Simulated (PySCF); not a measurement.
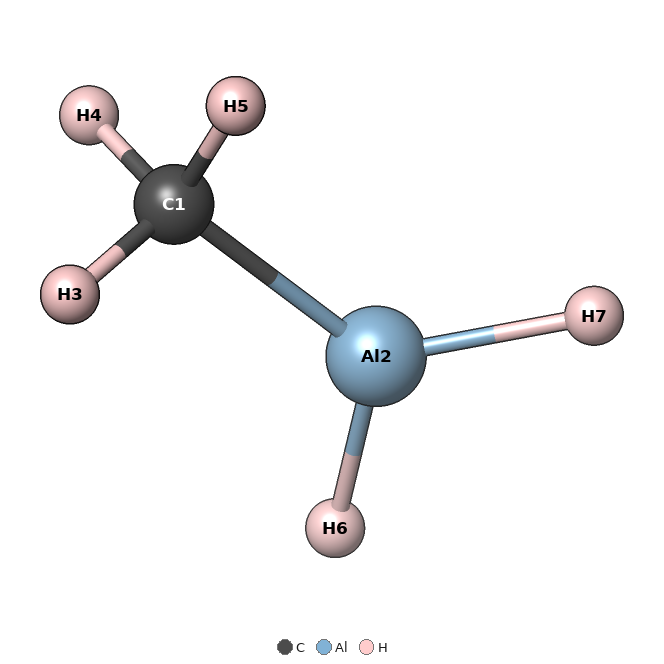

Computed geometry: GFN2-xTB optimisation. No frequency run is at hand to confirm it as a minimum. Properties computed with B3LYP/pcJ-1 indirect spin-spin coupling, non-relativistic, gas phase (PySCF 2.14.0). Isotopes: 27Al, 13C, 1H.

Give the spin–spin coupling constants of these pairs, with the number of bonds between them: C1/Al2, Al2/H7, Al2/H6, Al2/H3, Al2/H5, Al2/H4, H3/H5, H3/H4, H4/H5, H6/H7, H3/H7, H4/H7, H4/H6, H5/H6.

```tsv
pair	bonds apart	J (Hz)
C1, Al2	1	90.0
Al2, H7	1	276.5
Al2, H6	1	276.1
Al2, H3	2	−5.2
Al2, H5	2	−9.0
Al2, H4	2	−3.5
H3, H5	2	−14.8
H3, H4	2	−17.4
H4, H5	2	−15.7
H6, H7	2	34.0
H3, H7	3	3.0
H4, H7	3	0.7
H4, H6	3	−1.8
H5, H6	3	7.0
```

The geometry is semi-empirical. Around Al such bond lengths and angles can be off by a tenth of an ångström or more and by several degrees, and values that hang on the shape move with them.

Cost: the B3LYP/pcJ-1 indirect spin-spin coupling run behind this (7 atoms in its input) took 4.3 s (wall time) on one thread of Arm Neoverse V2, with a peak memory of 0.38 GiB. The host was shared, so the time is rough.
